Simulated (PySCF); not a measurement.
C₃H₇B: NMR shielding calculation

- system: C₃H₇B, SMILES BCC=C
- method: GIAO KT3/6-31++G** NMR shielding, non-relativistic, IEF-PCM dichloromethane (PySCF 2.14.0)

The geometry comes from this level: GFN2-xTB. It belongs to a series of runs on one base structure; here: solvent dichloromethane; KT3/6-31++G**; guess vsap. Figures and captions count atoms from 1; the log counts them from 0 in places.

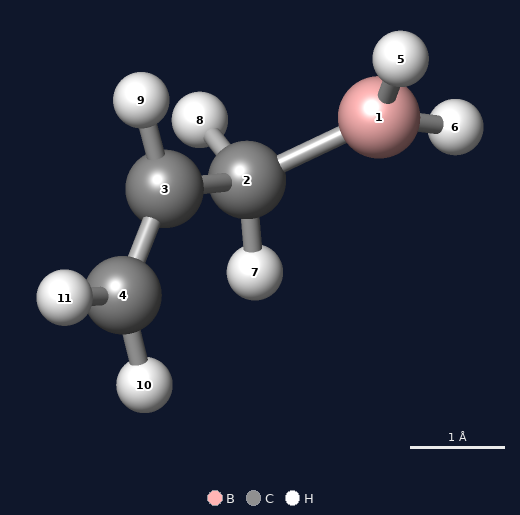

Fig. 1: The input geometry (ball-and-stick view, seen at a tilt; atoms are numbered from 1 in the order of the input). Bond lengths as drawn: B–C 1.57 Å, B–H 1.17 Å, C–C 1.32 to 1.49 Å and C–H 1.08 to 1.10 Å.

Input file:
```
{"job": {"kind": "nmr", "xc": "KT3", "basis": "6-31++G**", "solvent": "dichloromethane", "pop": true, "scf": {"guess": "vsap"}}, "charge": 0, "multiplicity": 1}
B     -1.731746     0.504217     0.255572
C     -0.563355    -0.307840    -0.410736
C      0.717045    -0.363467     0.357285
C      1.873449     0.097531    -0.081718
H     -1.692278     0.802789     1.384784
H     -2.668537     0.778349    -0.387933
H     -0.366540     0.026842    -1.432380
H     -0.952519    -1.330753    -0.507835
H      0.647043    -0.801685     1.344606
H      1.971887     0.542274    -1.059303
H      2.770975     0.054414     0.511695
```

The first line tells a small driver script what to run in PySCF; the rest is the geometry in Å.

Machine: 1 CPU thread, shared host.

Command:
```bash
OMP_NUM_THREADS=1 python <driver script> task.json out
```

The program's output:
```
final grid: 82440 points
cycle   1  E = -140.7893907653  dE =  3.977e+00  |g| = 3.270e+00  |ddm| = 1.082e+02
cycle   2  E = -133.8452350054  dE =  6.944e+00  |g| = 6.057e+00  |ddm| = 1.083e+02
cycle   3  E = -145.0150415194  dE = -1.117e+01  |g| = 1.554e+00  |ddm| = 6.200e+00
cycle   4  E = -145.3375901319  dE = -3.225e-01  |g| = 1.172e+00  |ddm| = 2.334e+00
cycle   5  E = -145.7408644347  dE = -4.033e-01  |g| = 2.518e-01  |ddm| = 1.329e+00
cycle   6  E = -145.7486249312  dE = -7.760e-03  |g| = 1.880e-01  |ddm| = 5.025e-01
cycle   7  E = -145.7580564096  dE = -9.431e-03  |g| = 3.357e-02  |ddm| = 2.112e-01
cycle   8  E = -145.7583581456  dE = -3.017e-04  |g| = 1.008e-02  |ddm| = 7.939e-02
cycle   9  E = -145.7583880943  dE = -2.995e-05  |g| = 2.372e-03  |ddm| = 2.130e-02
cycle  10  E = -145.7583898570  dE = -1.763e-06  |g| = 3.652e-04  |ddm| = 5.599e-03
cycle  11  E = -145.7583898978  dE = -4.082e-08  |g| = 5.664e-05  |ddm| = 1.334e-03
cycle  12  E = -145.7583898989  dE = -1.072e-09  |g| = 7.672e-06  |ddm| = 2.792e-04
cycle  13  E = -145.7583898989  dE = -1.822e-11  |g| = 1.278e-06  |ddm| = 3.194e-05
converged SCF energy = -145.7583898989

GIAO shielding tensors (ppm)
atom      isotropic    diamagn.    paramagn.     s11        s22        s33       span
  0 B       38.044     187.888    -149.844    -25.497      5.839    133.790    159.287
  1 C      154.058     251.617     -97.559    131.684    158.497    171.993     40.309
  2 C       67.197     259.610    -192.413    -29.060     67.580    163.072    192.132
  3 C       98.128     259.901    -161.773     13.488    113.483    167.414    153.926
  4 H       24.455      29.943      -5.488     16.850     27.871     28.643     11.792
  5 H       24.372      29.196      -4.825     17.319     27.232     28.564     11.246
  6 H       28.727      32.285      -3.557     25.461     29.302     31.420      5.959
  7 H       29.417      30.229      -0.812     24.843     28.853     34.554      9.712
  8 H       25.128      30.517      -5.388     23.741     24.906     26.739      2.998
  9 H       26.829      32.373      -5.544     24.568     26.275     29.643      5.075
 10 H       26.951      30.166      -3.216     24.332     26.054     30.466      6.134
```

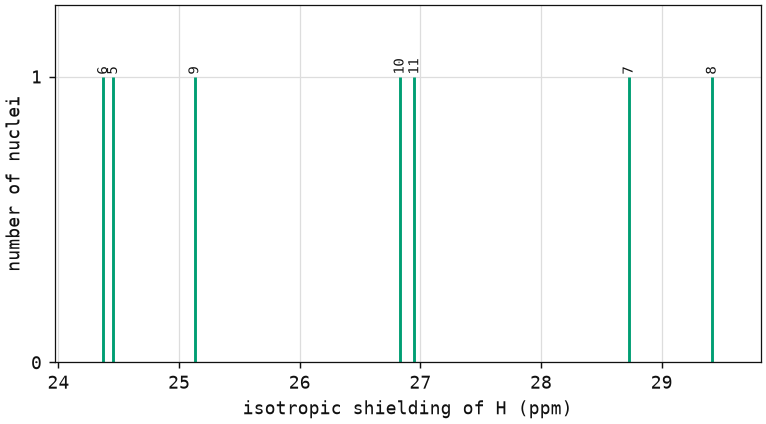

Fig. 2: Isotropic shieldings of the hydrogen nuclei in this fixed geometry, labelled by atom number; shielding grows to the right, so chemical shift grows to the left. The least shielded is H6 (24.4 ppm), the most shielded H8 (29.4 ppm).

Results in brief:

```tsv
quantity	value
outcome	converged
total energy	−145.758390 hartree
HOMO	−6.07 eV
LUMO	−2.20 eV
dipole moment	0.68 D
isotropic shielding, B	38.0 ppm
isotropic shielding, C	67.2 to 154.1 ppm
isotropic shielding, H	24.4 to 29.4 ppm
wall time	8 s
peak memory	0.56 GiB
```

Settings chosen away from the usual ones: solvent dichloromethane; KT3/6-31++G**; guess vsap.

Hardware used: one thread of Arm Neoverse V2. The machine was shared with other jobs.
